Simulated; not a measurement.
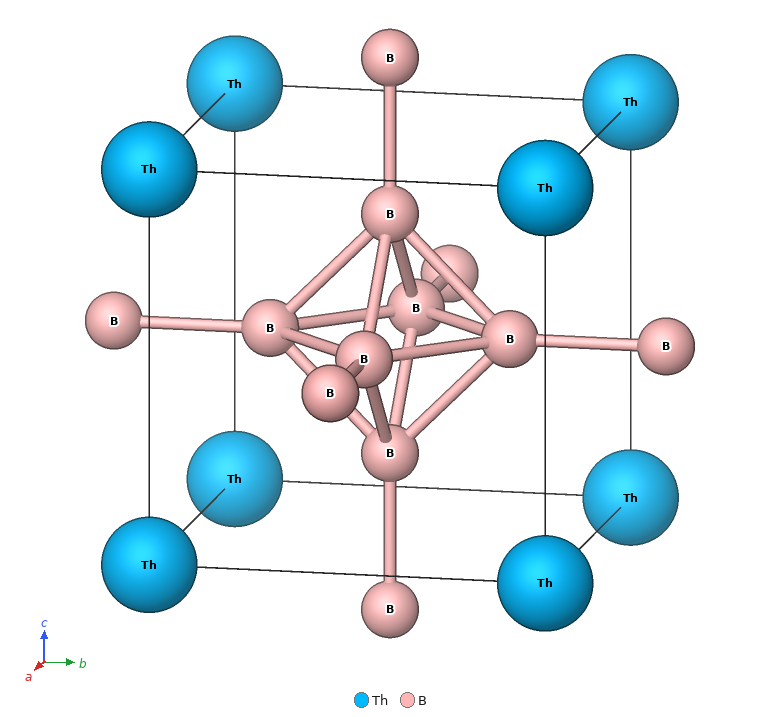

System ThB6 (space group Pm-3m, No. 221); source of the atomic positions: the geometry relaxed with the program, DFT r2SCAN, scalar-relativistic, plane waves, PAW.

Bonds are taken as B–B below 2 Å; Th is left out of the net, as the electropositive filling of the structure. Atoms with one bond or none are removed and atoms with two bonds are replaced by edges, until no such atom is left.

Question: What kind of net remains, and which atoms are its nodes?

Answer: A uninodal 5-connected, three-periodic net: B is a 5-connected node.

Question: Is the net interpenetrated?

Answer: It is a single net, without interpenetration.

Question: Give the first four terms of the coordination sequence (nodes one, two, three … edges away).

Answer: B: 5, 9, 22, 37.

The simplified net, drawn on the atoms' positions. Nodes are coloured by element. Short stubs are edges that leave the cut-out.

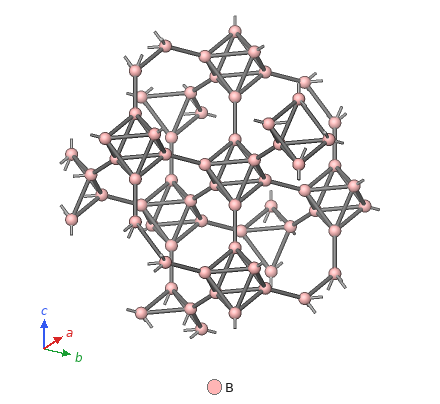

Timing: the r2SCAN elastic-constant run behind this (7 atoms in its input) took 3.2 min on 8 threads (processor not recorded). The program was a development build.
